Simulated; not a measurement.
Single-point calculation of Zr3S

Zr3S (P6₃22, 8 atoms in the cell), computed with DFT PBE, scalar-relativistic, plane waves, PAW, no spin polarisation.

Figures and captions count atoms from 1; the log counts them from 0 in places.

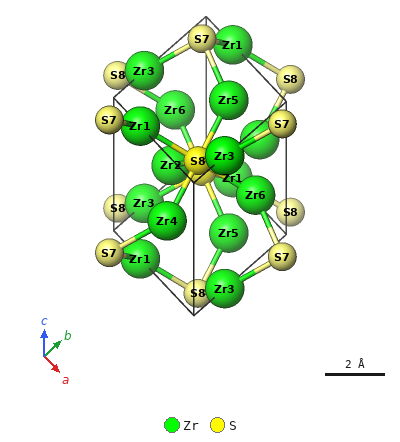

Figure 1. The input geometry (ball-and-stick view of the cell of the calculation, seen at an oblique angle; neighbours outside the cell are drawn fainter; atoms are numbered from 1 in the order of the input). An atom can appear more than once, as a periodic image.

## Input file
```yaml
crystal:
  lattice:
    - [5.9137434962, 0.0, 0.0]
    - [-2.9568717481, 5.1214520992, 0.0]
    - [0.0, 0.0, 5.4587258883]
  atoms:
    - { symbol: Zr, position: [0.3332999999, 0.0, 0.0] }
    - { symbol: Zr, position: [0.3332999999, 0.3332999999, 0.5] }
    - { symbol: Zr, position: [0.0, 0.3332999999, 0.0] }
    - { symbol: Zr, position: [0.6667000001, 0.0, 0.5] }
    - { symbol: Zr, position: [0.6667000001, 0.6667000001, 0.0] }
    - { symbol: Zr, position: [0.0, 0.6667000001, 0.5] }
    - { symbol: S, position: [0.3333333333, 0.6666666667, 0.25] }
    - { symbol: S, position: [0.6666666667, 0.3333333333, 0.75] }
basis:
  ecutwfc: 420
kpoints:
  mp_grid: { grid: [6, 6, 4] }
hamiltonian:
  xc: pbe
scf:
  occupations: { method: gaussian, width: 0.1 }
output:
  forces: true
  stress: true
  eigenvalues: true
```

Hardware: 4 threads of AMD EPYC (Zen 3), 16 GiB of memory available, shared host.

Launch command:
```bash
dft run input.yaml --threads 4 --pin off --max-ram 12288MiB --backend cpu --events-out ev --progress --plain --runs-dir out
```

## What the program printed
```
Engine: dft, x86_64-unknown-linux-gnu
Pseudopotentials: kind: paw
Pseudopotential: Zr, paw, valence charge 12, recommended cutoff 420 eV (normal), Zr.paw
Pseudopotential: S, paw, valence charge 6, recommended cutoff 420 eV (normal), S.paw
Functional definition: PBE
  parameter kappa = 0.804
  parameter beta = 0.06672455060314922
  exchange = pbe_x(kappa = kappa, mu = beta*pi^2/3)
  correlation = pbe_c(beta = beta)
Crystal: 8 atoms, lattice volume = 165.328 Å³
Basis set: ecut = 420 eV, 3211 PW (Γ), exchange–correlation on 80×80×80 points (8 copies of the dense FFT grid, shifted against one another)
Bands: 51, of which v1, the nominal top of the filled ones, is band 42 counted from 1 (41 counted from 0)
Symmetry: 12 space group operations
Space group: P6322 (ITA 182), of the structure as read, at distance tolerance 5.5e-5 Å
k-points: 21 of 144 (time reversal used)
Non-local potential: Zr, projectors of the file, l = 0: 3, l = 1: 2, l = 2: 2, l = 3: 2
Non-local potential: S, projectors of the file, l = 0: 2, l = 1: 2, l = 2: 2
PAW form: soft (Blöchl's): semilocal exchange-correlation on the pseudo side does not see the compensation charge
PAW one-centre angular grid: Zr, 590 points (default); XC on 64 Gauss nodes
PAW one-centre angular grid: S, 110 points (default); XC on 64 Gauss nodes
Initial density: superposition of atomic densities (neutral atoms: chi_scale 0, normalization atom), corrected by the library's trained network
Initial wavefunctions: pseudopotential atomic-orbital guess
Functional: x = pbe(κ = 0.804, μ = 0.2195149727645171), c = pbe(β = 0.06672455060314922)
SCF iter   1: F=—  HF=-26912.739058 eV  |F-HF|=—  |Δ(HF+E_count)|=         —  Δρ=6.10e-3  dr2=1.59e-1  ethr=1.77e-3  ⟨swp⟩=6.5  Hψ=4304  notcnv=0
preconditioner: auto → Kerker (q_TF=auto, 2.437 Å⁻¹)  [metal: Δε(μ)=0.034 eV  Ē_g=5.687 eV  σ=0.100 eV  W_gap=0.19  n_scr=40 (ndim 8)  ℏωp=17.3 eV  f_vac=0.000  D(μ)=6.36/eV (n_scr^D=58)]
SCF iter   2: F=—  HF=-26912.706936 eV  |F-HF|=—  |Δ(HF+E_count)|=   3.21e-2  Δρ=3.57e-3  dr2=5.76e-2  ethr=1.89e-4  ⟨swp⟩=1.1  Hψ=1244  notcnv=0
SCF iter   3: F=—  HF=-26912.693827 eV  |F-HF|=—  |Δ(HF+E_count)|=   1.31e-2  Δρ=6.82e-4  dr2=1.99e-3  ethr=6.85e-5  ⟨swp⟩=2.0  Hψ=1359  notcnv=0
SCF iter   4: F=—  HF=-26912.693362 eV  |F-HF|=—  |Δ(HF+E_count)|=   4.65e-4  Δρ=1.54e-4  dr2=6.91e-5  ethr=2.36e-6  ⟨swp⟩=2.0  Hψ=1359  notcnv=0
SCF iter   5: F=—  HF=-26912.693397 eV  |F-HF|=—  |Δ(HF+E_count)|=   3.45e-5  Δρ=3.65e-5  dr2=4.07e-6  ethr=8.23e-8  ⟨swp⟩=2.0  Hψ=1685  notcnv=0  defer=2
SCF iter   6: F=—  HF=-26912.693396 eV  |F-HF|=—  |Δ(HF+E_count)|=   8.87e-7  Δρ=1.02e-5  dr2=2.03e-7  ethr=4.84e-9  ⟨swp⟩=2.0  Hψ=1586  notcnv=0  defer=2
SCF iter   7: F=-26912.693396 eV  HF=-26912.693396 eV  |F-HF|=9.57e-10  |Δ(HF+E_count)|=   2.65e-8  Δρ=1.55e-6  dr2=3.80e-9  ethr=1.19e-10  ⟨swp⟩=10.0  Hψ=4017  notcnv=0
SCF 1 converged in 7 iterations: F = -26912.693396 eV  dr2 = 3.80e-9
  greatest PAW one-centre occupation: 0.996 electrons in one spin orbital (limit 2), on the Zr atom at site 4 (counted from 0), in its partial waves of l = 0
```

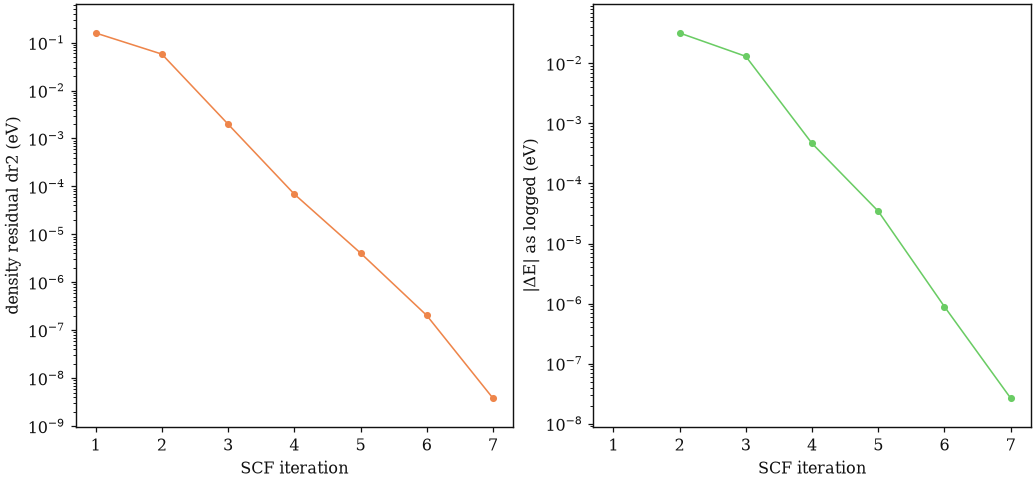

Figure 2. Convergence of the self-consistent field: density residual dr2 and size of the energy change against the SCF iteration. The residual falls at every step.

```
SCF converged after 7 iterations
Free energy (F): -26912.693396 eV
Harris-Foulkes:  -26912.693396 eV  (|F-HF|=9.57e-10)
Internal energy: -26912.662960 eV  (E = F + TS)
E sigma→0 (E₀):  -26912.678178 eV
Entropy (-TS):   -0.030436 eV (-3.804 meV/atom)
Fermi energy:    13.686014 eV
--- Per-component energies (eV) ---
  E_band       = -556.717029
  E_kinetic    = 2236.483457
  E_local      = -4151.984822  (includes V_loc(G=0)·N_el)
  E_nonlocal   = 533.871559
  E_hartree    = 1325.337746
  E_xc         = -1173.634505
  E_vxc        = -1333.364233  (∫ρ·V_xc dr)
  E_paw        = -18925.286920  (= ΣΔE_a)
  E_vpaw       = -492.398558  (= ΣTr[D̂ρ^β])
  E_aug_tail   = 0.000148  (compensation charges beyond the density's cutoff)
  E_ewald      = -6757.449624
  E_smearing   = -0.030436  (= −TS)
  E_closure    = 0.000000  (closes the sum)
  Σ components = -26912.693396   (vs F -26912.693396, Δ=0.00e0)
--- Forces (eV/Å), atoms counted from 1 ---
  atom   1  Zr    -1.09702083     0.00000000     0.00000000
  atom   2  Zr    -0.54851041    -0.95004791     0.00000000
  atom   3  Zr     0.54851041    -0.95004791    -0.00000000
  atom   4  Zr     1.09702083    -0.00000000     0.00000000
  atom   5  Zr     0.54851041     0.95004791     0.00000000
  atom   6  Zr    -0.54851041     0.95004791     0.00000000
  atom   7  S      0.00000000    -0.00000000     0.00000000
  atom   8  S     -0.00000000     0.00000000     0.00000000
  max |Σ_I F_I| component: 2.26e-16 eV/Å
--- Stress (GPa, compression-positive) ---
        8.163009      -0.000000       0.000000
        0.000000       8.163009       0.000000
        0.000000       0.000000      11.931942
  P = ⅓ Tr σ = 9.4193 GPa (94.193 kbar)
--- Band table (eV; the first three rows and the last of 21) ---
  k-point 0: bands = ["-35.1314", "-35.0468", "-35.0370", "-35.0370", "-35.0349", "-35.0349", "-13.8625", "-13.3586", "-13.3362", "-13.3362", "-13.3324", "-13.3324", "-13.3281", "-13.2901", "-13.1234", "-13.1180", "-13.1180", "-13.1120", "-13.1120", "-12.9640", "-12.9640", "-12.8849", "-12.8849", "-12.8545", "-1.4645", "-0.2372", "7.1398", "7.7702", "7.7702", "8.0215", "8.0215", "8.5651", "9.8232", "12.0629", "12.0629", "12.1934", "12.3710", "12.7193", "12.7193", "13.1916", "13.4827", "14.0499", "14.2922", "14.2922", "14.3371", "14.3371", "14.7873", "14.7873", "15.0135", "15.0136", "16.3760"]
  k-point 1: bands = ["-35.1192", "-35.0593", "-35.0379", "-35.0364", "-35.0355", "-35.0340", "-13.7737", "-13.4771", "-13.4759", "-13.3891", "-13.2982", "-13.2752", "-13.2729", "-13.2608", "-13.1652", "-13.1552", "-13.1515", "-13.0124", "-12.9991", "-12.9454", "-12.9442", "-12.9371", "-12.8948", "-12.8894", "-1.2755", "-0.4076", "7.1831", "7.2701", "7.3250", "8.1720", "8.4066", "8.6364", "10.4780", "12.1160", "12.3158", "12.4994", "12.6063", "12.7538", "12.8157", "13.0210", "13.3872", "13.7590", "13.7652", "13.9743", "13.9748", "14.4485", "14.8923", "15.3090", "15.3613", "15.5769", "15.7140"]
  k-point 2: bands = ["-35.0893", "-35.0893", "-35.0377", "-35.0377", "-35.0342", "-35.0342", "-13.5675", "-13.5675", "-13.5362", "-13.5362", "-13.3061", "-13.3061", "-13.2318", "-13.2318", "-13.1278", "-13.1278", "-13.1120", "-13.1120", "-12.9697", "-12.9697", "-12.9096", "-12.9096", "-12.9005", "-12.9005", "-0.8323", "-0.8323", "6.9937", "6.9937", "7.6387", "7.6387", "8.7527", "8.7527", "11.6853", "11.6853", "12.5530", "12.5530", "12.9068", "12.9068", "12.9721", "12.9721", "13.3520", "13.3520", "13.7003", "13.7003", "13.9263", "13.9263", "15.3316", "15.3316", "15.4476", "15.4476", "16.1351"]
  k-point 20: bands = ["-35.0571", "-35.0571", "-35.0528", "-35.0528", "-35.0516", "-35.0516", "-13.6838", "-13.6838", "-13.3843", "-13.3843", "-13.3353", "-13.3353", "-13.1906", "-13.1906", "-13.1380", "-13.1380", "-13.0184", "-13.0184", "-12.9876", "-12.9876", "-12.9622", "-12.9622", "-12.9601", "-12.9601", "-0.8401", "-0.8401", "7.5945", "7.5945", "7.7064", "7.7064", "8.1341", "8.1341", "11.8165", "11.8165", "12.0512", "12.0512", "12.4722", "12.4722", "12.5637", "12.5637", "12.8545", "12.8545", "14.1967", "14.1967", "14.7858", "14.7858", "15.1811", "15.1811", "15.8963", "15.8963", "16.0671"]
```

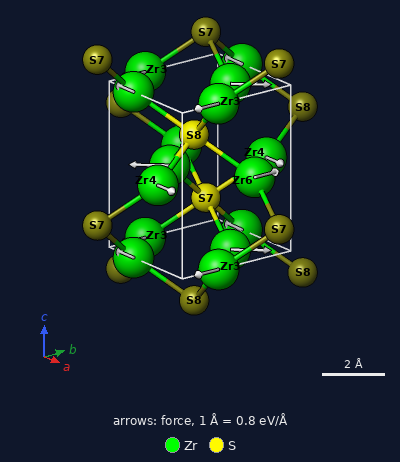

Figure 3. Forces on the atoms as white arrows (ball-and-stick view of the cell of the calculation, seen slightly off an axis; neighbours outside the cell are drawn fainter; atoms are numbered from 1 in the order of the input). The largest act on all 6 Zr atoms (1.10 eV/Å). The geometry is not a stationary point of this energy.

## Results in brief

| quantity | value |
| --- | --- |
| outcome | converged |
| space group (tolerance 0.01 Å) | P6₃22 (182) |
| electrons treated | 84 |
| free energy | −26912.6934 eV |
| Fermi energy | 13.686 eV |
| gap on the k-point mesh | none (metallic) |
| pressure | 9.42 GPa |
| largest force (length of the vector) | 1.097 eV/Å |
| wall time | 5.7 s (CPU time 21 s) |
| peak memory | 0.59 GiB |

## Remarks

The cell is under a pressure of 9.4 GPa at this level, so it is not at its equilibrium volume.
